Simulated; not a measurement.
**CsCaBr3: one candidate structure**

Where does CsCaBr3 go from the start given, calcite type (R-3c, No. 167)?

Computed with an electronic-structure code (DFT PBE, scalar-relativistic, plane waves, PAW, unless a step's input says otherwise).

## 1. The starting structure

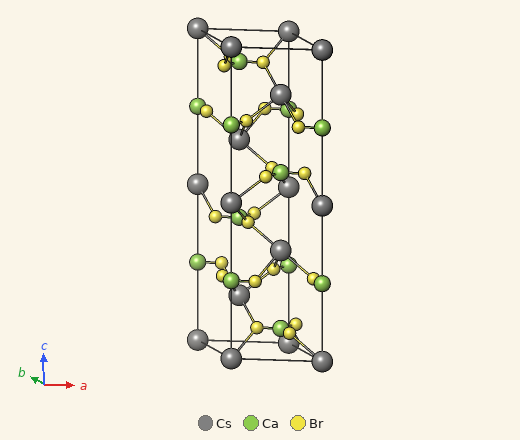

Start, viewed slightly off an axis; caesium grey, calcium green, bromine yellow. Atoms on the faces are drawn again on the opposite ones. The cell drawn here is the conventional one.

Coordinates:

```cif
data_structure
_symmetry_space_group_name_H-M 'R-3c:H'
_symmetry_Int_Tables_number 167
_cell_length_a 7.2624
_cell_length_b 7.2624
_cell_length_c 25.1878
_cell_angle_alpha 90.000
_cell_angle_beta 90.000
_cell_angle_gamma 120.000
_cell_volume 1150.50
loop_
_atom_site_label
_atom_site_type_symbol
_atom_site_symmetry_multiplicity
_atom_site_Wyckoff_symbol
_atom_site_fract_x
_atom_site_fract_y
_atom_site_fract_z
_atom_site_occupancy
Cs1 Cs 6 b 0.00000 0.00000 0.00000 1
Ca1 Ca 6 a 0.00000 0.00000 0.25000 1
Br1 Br 18 e 0.26200 0.00000 0.25000 1
```

## 2. A first look at the start

input.yaml reads:

```yaml
crystal:
  lattice:
    - [3.6312172722, 2.0964842696, 8.3959381859]
    - [-3.6312172722, 2.0964842696, 8.3959381859]
    - [0.0, -4.1929685391, 8.3959381859]
  atoms:
    - { symbol: Cs, position: [0.0, 0.0, 0.0] }
    - { symbol: Cs, position: [0.5, 0.5, 0.5] }
    - { symbol: Ca, position: [0.25, 0.25, 0.25] }
    - { symbol: Ca, position: [0.75, 0.75, 0.75] }
    - { symbol: Br, position: [0.512, 0.988, 0.25] }
    - { symbol: Br, position: [0.25, 0.512, 0.988] }
    - { symbol: Br, position: [0.988, 0.25, 0.512] }
    - { symbol: Br, position: [0.488, 0.012, 0.75] }
    - { symbol: Br, position: [0.75, 0.488, 0.012] }
    - { symbol: Br, position: [0.012, 0.75, 0.488] }
basis:
  ecutwfc: 420
kpoints:
  mp_grid: { grid: [3, 3, 3] }
hamiltonian:
  xc: pbe
scf:
  occupations: { method: gaussian, width: 0.1 }
  lower_state_search: "off"
output:
  forces: true
  stress: true
  eigenvalues: true
```

Command:

```bash
> dft run input.yaml --threads 1 --pin off --max-ram 2560MiB --backend cpu --events-out ev --progress --plain --runs-dir out
```

Output, cut to the lines that bear on the results:

```text
[...]
SCF converged after 7 iterations
Free energy (F): -31659.891099 eV
[...]
E sigma→0 (E₀):  -31659.891099 eV
Fermi energy:    4.103750 eV
[...]
--- Forces (eV/Å), atoms counted from 1 ---
  atom   1  Cs     0.00000000    -0.00000000     0.00000000
  atom   2  Cs     0.00000000     0.00000000     0.00000000
  atom   3  Ca    -0.00000000    -0.00000000     0.00000000
  atom   4  Ca     0.00000000     0.00000000     0.00000000
  atom   5  Br    20.35859760    -0.00000000     0.00000000
  atom   6  Br   -10.17929880    17.63106270    -0.00000000
  atom   7  Br   -10.17929880   -17.63106270     0.00000000
  atom   8  Br   -20.35859760    -0.00000000     0.00000000
[...]
--- Stress (GPa, compression-positive) ---
       50.876858       0.000000       0.000000
        0.000000      50.876858      -0.000000
        0.000000      -0.000000       1.292018
  P = ⅓ Tr σ = 34.3486 GPa (343.486 kbar)
--- Band table (eV; the first three rows and the last of 6) ---
[...]
```

Wall time 17 s (1 thread of Arm Neoverse N1, shared host); peak memory 0.62 GiB.

Read-out: pressure 34.3 GPa, largest force 20.36 eV/Å, gap on this mesh 3.05 eV. Stress or forces are large, so a loose relaxation on a coarse mesh comes first.

(Part 1 of 4 ends here.)
